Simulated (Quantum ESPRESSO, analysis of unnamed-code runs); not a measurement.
# ΔSCF for N3V in C (Fd-3m) (Quantum ESPRESSO), part 2 of 2

What does it cost to excite N3V (0) in C (Fd-3m), and how much of it does the lattice take up? Model: a cell of 64 host atoms with 1 site emptied and 3 N put on sites of the host.

Quantum ESPRESSO 7.5; Quantum ESPRESSO plane-wave DFT, PBE, GBRV 1.5 PBE potentials; Delta-SCF excited state of a defect supercell.

So far: The structure; Relaxation of the ground state.

## Step 3: Relaxation with one electron moved

Level of this step: Quantum ESPRESSO plane-wave DFT, PBE, GBRV 1.5 PBE potentials; Delta-SCF by typed occupations, relaxation of all atoms (Quantum ESPRESSO).

With occupations typed band by band, the forces are those of the excited state. The program orders bands by energy in each iteration, so the occupations follow the order, not the orbital.

One spin-down electron is taken from bands 126 to 127, in equal parts and put into band 128; the levels lie 2.11 eV apart.

The input, pw.in:

```
&CONTROL
  calculation = 'relax'
  prefix = 'pwscf'
  outdir = './tmp'
  pseudo_dir = './pseudo'
  tprnfor = .true.
  disk_io = 'low'
  nstep = 90
  forc_conv_thr = 0.00047
  etot_conv_thr = 0.0001
/
&SYSTEM
  ibrav = 0
  A = 7.14189184
  nat = 63
  ntyp = 2
  ecutwfc = 45
  ecutrho = 360
  nbnd = 136
  occupations = 'from_input'
  nspin = 2
  starting_magnetization(1) = 0.125
  starting_magnetization(2) = 0.1
  nosym = .true.
/
&ELECTRONS
  conv_thr = 6d-08
  electron_maxstep = 140
  mixing_beta = 0.25
  startingpot = 'file'
  startingwfc = 'file'
/
&IONS
  ion_dynamics = 'bfgs'
/
ATOMIC_SPECIES
C     12.0110 c_pbe_v1.2.uspp.F.UPF
N     14.0070 n_pbe_v1.2.uspp.F.UPF
CELL_PARAMETERS alat
   1.0000000002    0.0000000000    0.0000000000
   0.0000000000    1.0000000002    0.0000000000
   0.0000000000    0.0000000000    1.0000000002
ATOMIC_POSITIONS alat
C     -0.0008336914   -0.0002800624   -0.0003007213
C      0.0014595697    0.2503633581    0.2503379543
[... 13 atom lines left out ...]
N      0.3642684153    0.3648720328    0.6368749492
[... 6 atom lines left out ...]
N      0.3642411686    0.6369927317    0.3647040397
[... 14 atom lines left out ...]
N      0.6363796828    0.3647082984    0.3648071799
[... 19 atom lines left out ...]
C      0.7476227356    0.5003139988    0.7481464508
C      0.7476076816    0.7480891059    0.5003416218
C      0.6372557759    0.6377539154    0.6377709547
[... 2 atom lines left out ...]
C      0.8754346509    0.8759556771    0.6240253201
K_POINTS gamma
OCCUPATIONS
1 1 1 1 1 1 1 1 1 1
1 1 1 1 1 1 1 1 1 1
1 1 1 1 1 1 1 1 1 1
1 1 1 1 1 1 1 1 1 1
1 1 1 1 1 1 1 1 1 1
1 1 1 1 1 1 1 1 1 1
1 1 1 1 1 1 1 1 1 1
1 1 1 1 1 1 1 1 1 1
1 1 1 1 1 1 1 1 1 1
1 1 1 1 1 1 1 1 1 1
1 1 1 1 1 1 1 1 1 1
1 1 1 1 1 1 1 1 1 1
1 1 1 1 1 1 1 1 0 0
0 0 0 0 0 0

1 1 1 1 1 1 1 1 1 1
1 1 1 1 1 1 1 1 1 1
1 1 1 1 1 1 1 1 1 1
1 1 1 1 1 1 1 1 1 1
1 1 1 1 1 1 1 1 1 1
1 1 1 1 1 1 1 1 1 1
1 1 1 1 1 1 1 1 1 1
1 1 1 1 1 1 1 1 1 1
1 1 1 1 1 1 1 1 1 1
1 1 1 1 1 1 1 1 1 1
1 1 1 1 1 1 1 1 1 1
1 1 1 1 1 1 1 1 1 1
1 1 1 1 1 0.5 0.5 1 0 0
0 0 0 0 0 0
```

Run with:

```console
> OMP_NUM_THREADS=1 mpirun -n 4 pw.x -in pw.in > pw.out
```

Output:

```text
[shortened: banners, details of potentials and solvers, and blank lines are left out]
[banner, memory and clock lines left out]
     gamma-point specific algorithms are used
     bravais-lattice index     =            0
     lattice parameter (alat)  =      13.4962  a.u.
     unit-cell volume          =    2458.3086 (a.u.)^3
     number of atoms/cell      =           63
     number of atomic types    =            2
     number of electrons       =       255.00
     number of Kohn-Sham states=          136
     kinetic-energy cutoff     =      45.0000  Ry
     charge density cutoff     =     360.0000  Ry
     scf convergence threshold =      6.0E-08
     mixing beta               =       0.2500
     number of iterations used =            8  plain     mixing
     energy convergence thresh.=      1.0E-04
     force convergence thresh. =      4.7E-04
     Exchange-correlation= SLA  PW   PBE  PBE
                           (   1   4   3   4   0   0   0)
     nstep                     =           90
     crystal axes: (cart. coord. in units of alat)
               a(1) = (   1.000000   0.000000   0.000000 )
               a(2) = (   0.000000   1.000000   0.000000 )
               a(3) = (   0.000000   0.000000   1.000000 )
     PseudoPot. # 1 for C  read from file:
     c_pbe_v1.2.uspp.F.UPF
     Pseudo is Ultrasoft + core correction, Zval =  4.0
     PseudoPot. # 2 for N  read from file:
     n_pbe_v1.2.uspp.F.UPF
     Pseudo is Ultrasoft + core correction, Zval =  5.0
     atomic species   valence    mass     pseudopotential
     C                 4.00    12.01100     C ( 1.00)
     N                 5.00    14.00700     N ( 1.00)
     Starting magnetic structure
     atomic species   magnetization
     C               0.125
     N               0.100
     No symmetry found
     site n.     atom                  positions (alat units)
         1        C      tau(   1) = (  -0.0008337  -0.0002801  -0.0003007  )
[...]
number of k points=     1
                       cart. coord. in units 2pi/alat
        k(    1) = (   0.0000000   0.0000000   0.0000000), wk =   1.0000000
     Dense  grid:   141621 G-vectors     FFT dimensions: (  81,  81,  81)
     Smooth grid:    50189 G-vectors     FFT dimensions: (  60,  60,  60)
     Occupations read from input
      Spin-up
        1.0000   1.0000   1.0000   1.0000   1.0000   1.0000   1.0000   1.0000
[...]
Spin-down
        1.0000   1.0000   1.0000   1.0000   1.0000   1.0000   1.0000   1.0000
[...]
Generating pointlists ...
     new r_m :   0.0850 (alat units)  1.1476 (a.u.) for type    1
     new r_m :   0.0850 (alat units)  1.1476 (a.u.) for type    2
     The initial density is read from file :
     ./tmp/pwscf.save/charge-density
[...]
-8.8108  -7.3170  -7.3155  -6.7229  -6.2697  -6.2693  -5.9240  -5.1465
[...]
k = 0.0000 0.0000 0.0000 (  6267 PWs)   bands (ev):
    -8.7728  -7.2471  -7.2457  -6.6750  -6.2507  -6.2503  -5.9071  -5.1098
[...]
highest occupied, lowest unoccupied level (ev):    15.7627   17.0632
!    total energy              =    -748.37410849 Ry
     estimated scf accuracy    <       0.00000004 Ry
[...]
total magnetization       =     1.00 Bohr mag/cell
     absolute magnetization    =     1.06 Bohr mag/cell
     convergence has been achieved in  12 iterations
     Forces acting on atoms (cartesian axes, Ry/au):
     atom    1 type  1   force =     0.00211395    0.00209916    0.00205309
[...]
Total force =     0.136942     Total SCF correction =     0.000200
[...]
number of scf cycles    =   1
     number of bfgs steps    =   0
     energy             new  =    -748.3741084893 Ry
     new trust radius        =       0.0466810985 bohr
[...]
ATOMIC_POSITIONS (alat)
C               -0.0006770583       -0.0001245258       -0.0001485983
[...]
Self-consistent Calculation
[...]
k = 0.0000 0.0000 0.0000 (  6267 PWs)   bands (ev):
[...]
k = 0.0000 0.0000 0.0000 (  6267 PWs)   bands (ev):
[...]
highest occupied, lowest unoccupied level (ev):    15.5956   17.0856
!    total energy              =    -748.38407236 Ry
[...]
convergence has been achieved in   7 iterations
     Forces acting on atoms (cartesian axes, Ry/au):
[...]
Total force =     0.003077     Total SCF correction =     0.000035
[...]
number of scf cycles    =   6
     number of bfgs steps    =   5
     energy             old  =    -748.3840279952 Ry
     energy             new  =    -748.3840723608 Ry
     CASE: energy            _new < energy            _old
     new trust radius        =       0.0014324088 bohr
[...]
ATOMIC_POSITIONS (alat)
[...]
Self-consistent Calculation
[...]
k = 0.0000 0.0000 0.0000 (  6267 PWs)   bands (ev):
    -8.8207  -7.3446  -7.3445  -6.7408  -6.2656  -6.2656  -5.9312  -5.1435
[...]
k = 0.0000 0.0000 0.0000 (  6267 PWs)   bands (ev):
    -8.7816  -7.2729  -7.2729  -6.6932  -6.2464  -6.2464  -5.9142  -5.1075
[...]
highest occupied, lowest unoccupied level (ev):    15.5955   17.0853
!    total energy              =    -748.38408125 Ry
[...]
convergence has been achieved in   7 iterations
     Forces acting on atoms (cartesian axes, Ry/au):
     atom    1 type  1   force =     0.00038128    0.00038118    0.00038031
[...]
Total force =     0.001440     Total SCF correction =     0.000017
[...]
bfgs converged in   7 scf cycles and   6 bfgs steps
[...]
End of BFGS Geometry Optimization
     Final energy             =    -748.3840812485 Ry
[...]
ATOMIC_POSITIONS (alat)
C               -0.0008870858       -0.0003418117       -0.0003668857
```

Relaxation path:

```
step  energy less that of the first step (eV)
   0                                   0.0000
   1                                  -0.1029
   2                                  -0.1271
   3                                  -0.1332
   4                                  -0.1350
   5                                  -0.1356
   6                                  -0.1357
```

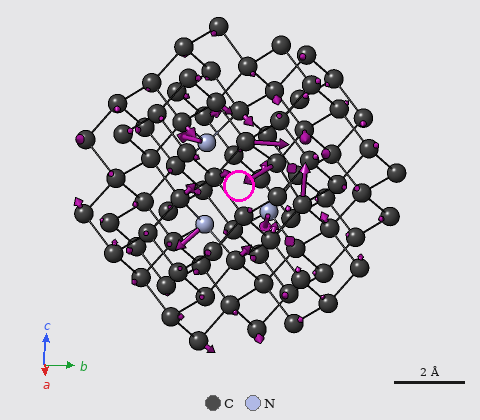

Displacements in the relaxation near the centre, exaggerated; the longest in the cell stands for 0.04 Å. A ring marks the centre wherever it is empty.

The atoms that moved most (Å):

```
atom      dx      dy      dz  length
 C60  -0.021  -0.021  -0.021   0.036
 C58  -0.001   0.029  -0.001   0.029
 C57   0.029   0.000   0.000   0.029
 C59   0.000   0.000   0.029   0.029
 N16  -0.019  -0.019  -0.001   0.027
 N38  -0.001  -0.018  -0.019   0.026
 N23  -0.019  -0.001  -0.018   0.026
 C50   0.008  -0.007   0.009   0.014
```

From the first step to the last the energy fell by 0.136 eV, and the largest move was 0.036 Å (C60).

## Step 4: Single points along the line

The straight line between the two minima reduces the change of structure to one coordinate; points past both ends test how harmonic the wells are.

R(λ) = R₀ + λ (R₁ − R₀), centre of mass held: λ = 0 is the minimum of the ground state, λ = 1 that of the excited state. One of the runs, excited state at λ = 0:

pw.in, as its differences from that of step 3:

```diff
@@ -1,3 +1,3 @@
 &CONTROL
-  calculation = 'relax'
+  calculation = 'scf'
   prefix = 'pwscf'
@@ -7,5 +7,2 @@
   disk_io = 'low'
-  nstep = 90
-  forc_conv_thr = 0.00047
-  etot_conv_thr = 0.0001
 /
@@ -31,5 +28,2 @@
   startingwfc = 'file'
-/
-&IONS
-  ion_dynamics = 'bfgs'
 /
```

Output:

```text
[shortened: banners, details of potentials and solvers, and blank lines are left out]
[banner, memory and clock lines left out]
     gamma-point specific algorithms are used
     bravais-lattice index     =            0
     lattice parameter (alat)  =      13.4962  a.u.
     unit-cell volume          =    2458.3086 (a.u.)^3
     number of atoms/cell      =           63
     number of atomic types    =            2
     number of electrons       =       255.00
     number of Kohn-Sham states=          136
     kinetic-energy cutoff     =      45.0000  Ry
     charge density cutoff     =     360.0000  Ry
     scf convergence threshold =      6.0E-08
     mixing beta               =       0.2500
     number of iterations used =            8  plain     mixing
     Exchange-correlation= SLA  PW   PBE  PBE
                           (   1   4   3   4   0   0   0)
     crystal axes: (cart. coord. in units of alat)
               a(1) = (   1.000000   0.000000   0.000000 )
[...]
total energy              =    -748.35334790 Ry
     estimated scf accuracy    <       0.27542064 Ry
     total magnetization       =     1.00 Bohr mag/cell
[...]
iteration # 11     ecut=    45.00 Ry     beta= 0.25
[...]
k = 0.0000 0.0000 0.0000 (  6267 PWs)   bands (ev):
    -8.8107  -7.3168  -7.3154  -6.7229  -6.2697  -6.2693  -5.9240  -5.1466
[...]
k = 0.0000 0.0000 0.0000 (  6267 PWs)   bands (ev):
    -8.7727  -7.2470  -7.2456  -6.6750  -6.2507  -6.2503  -5.9071  -5.1099
[...]
highest occupied, lowest unoccupied level (ev):    15.7630   17.0632
!    total energy              =    -748.37410851 Ry
     estimated scf accuracy    <       0.00000003 Ry
[...]
total magnetization       =     1.00 Bohr mag/cell
     absolute magnetization    =     1.06 Bohr mag/cell
     convergence has been achieved in  11 iterations
     Forces acting on atoms (cartesian axes, Ry/au):
     atom    1 type  1   force =     0.00211441    0.00209965    0.00205352
[...]
Total force =     0.136952     Total SCF correction =     0.000381
```

Energies over each state's relaxed minimum (eV):

```
   λ  Q (amu½ Å)  excited state  ground state
-0.5      -0.166         0.3037        0.0354
   0       0.000         0.1357        0.0000
0.33       0.109         0.0610        0.0157
0.67       0.222         0.0147        0.0645
   1       0.331         0.0000        0.1440
 1.5       0.497         0.0353        0.3250
```

## Step 5: Configuration-coordinate diagram

Each curve is fitted by a parabola E = ½ Ω² Q² through its minimum; S = relaxation energy / ħΩ.

ΔQ = 0.331 amu½ Å, ΔR = 0.094 Å, modal mass 12.5 amu.

```
        state  ħΩ (meV)  relaxation energy (eV)     S  largest miss (meV)
excited state     101.5                   0.136  1.34                 1.5
 ground state     104.9                   0.144  1.37                 0.7
```

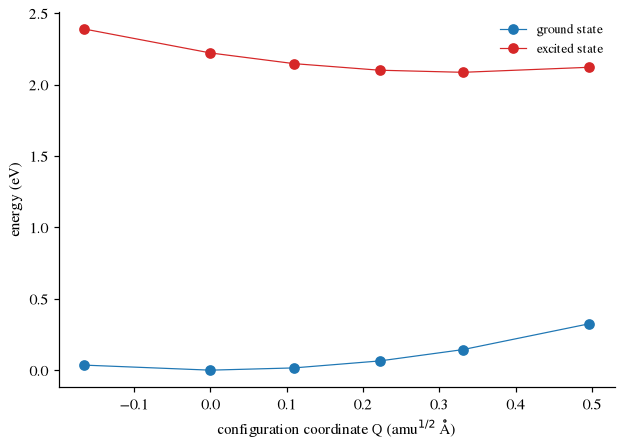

The computed points of both states, on one scale.

## Step 6: Results

```
relaxed excitation energy (PBE)              : 2.09 eV
vertical energy up                           : 2.22 eV
vertical energy down                         : 1.94 eV
ΔQ                                           : 0.33 amu½ Å
Huang–Rhys factor on the line (ground state) : 1.4
```

What this shows: The relaxed excitation costs 2.09 eV, with vertical energies of 2.22 eV up and 1.94 eV down. From the minimum of the ground state to that of the excited state the largest moves are 0.03 to 0.04 Å, by 4 C and 3 N atoms, 1.7 to 2.5 Å from the defect's centre. The vertical energy up is 0.12 eV above the difference of the two Kohn–Sham levels. Both levels gather near the centre or stand apart from the bands in the table of levels, so this is read as a transition between defect levels. The occupation is shared over close levels; a relaxation onto one of them, such as a Jahn–Teller distortion, wasn't tried, so ΔQ and S leave it out. No dipole was computed. Limits: one start from small random displacements, which can miss a deeper distorted minimum; one cell of 63 atoms at the zone centre, images 7.1 Å apart; that one point can miss the host's band edges, so a level near an edge may be bound by the sampling alone; PBE makes the gap too small and tends to spread out bound carriers.

[Logs are printed without paths, hosts, clocks, repeated set-up lines and the standing remarks that a program may print on its own settings, such as how far it seeks lower states.]

[Hosts, paths, dates, database ids (printed as entryN), source tags and the programs' standing remarks are cut or masked in the printed files.]
